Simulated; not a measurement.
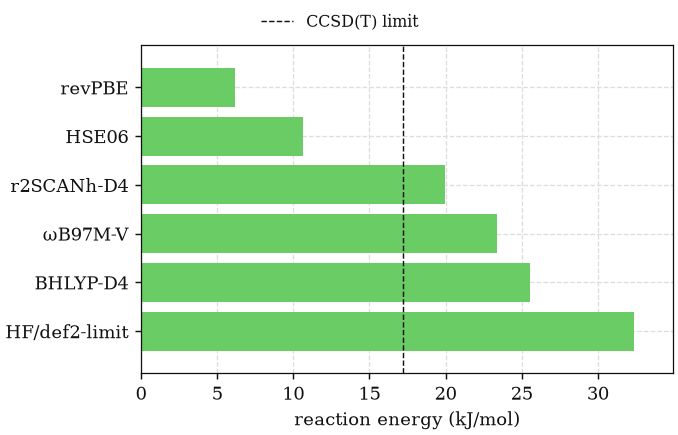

Electronic reaction energy of C₂H₇ClOSi (CO[SiH](C)Cl) + HI (I) → CH₄ClISi (C[SiH](Cl)I) + CH₄O (CO) (SMILES in brackets) at several levels (functionals in def2-TZVPP unless a basis is named), isolated molecules at PBE0-D4 triple-zeta geometries, minima by their frequencies, no zero-point or thermal terms. The line is frozen-core CCSD(T) at the basis limit (MP2 extrapolated from triple and quadruple zeta, plus CCSD(T) less MP2 in a smaller set). No dispersion term is added to revPBE and HSE06. Core potentials past Kr. The limit lies 9.6 kJ/mol from CCSD(T)/def2-TZVPP, so the line itself is uncertain by a part of that.

**Which level comes closest to the line (CCSD(T) limit), and which misses most?**

Closest r2SCANh-D4 (20.0 kJ/mol), against 17.2 kJ/mol; farthest HF/def2-limit (32.4 kJ/mol).

**What range do the values span, the line included?**

From 6.2 kJ/mol (revPBE) to 32.4 kJ/mol (HF/def2-limit).

Known limits of this run: outer-core shells are correlated without core-valence functions, which makes the correlated values less sure; spin-orbit coupling is left out, and with I it can shift these values; one conformer of each flexible molecule.
